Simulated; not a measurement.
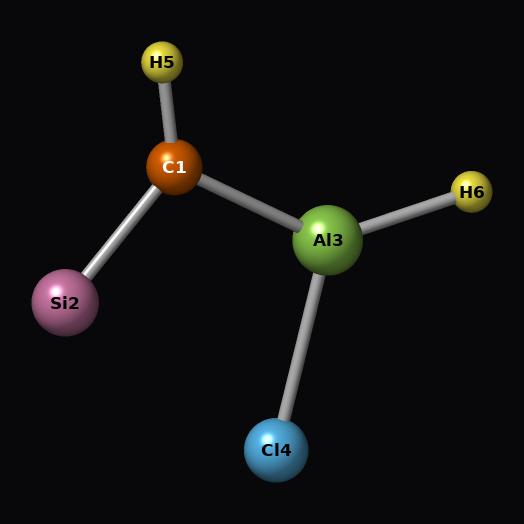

The geometry was computed by an optimisation with PBE-D4/def2-SVP. No frequency run is at hand to confirm it as a minimum.

Estimate the angles Si2–C1–Al3, Si2–C1–H5, Al3–C1–H5, C1–Al3–Cl4, C1–Al3–H6, Cl4–Al3–H6.

```tsv
angle	degrees
Si2–C1–Al3	103.8
Si2–C1–H5	130.3
Al3–C1–H5	125.9
C1–Al3–Cl4	104.4
C1–Al3–H6	138.2
Cl4–Al3–H6	117.4
```

Cost: the calculation behind this (6 atoms in its input) took 24 s (wall time) on 2 threads of Arm Neoverse V2. The host was shared with other jobs. The program was a development build.
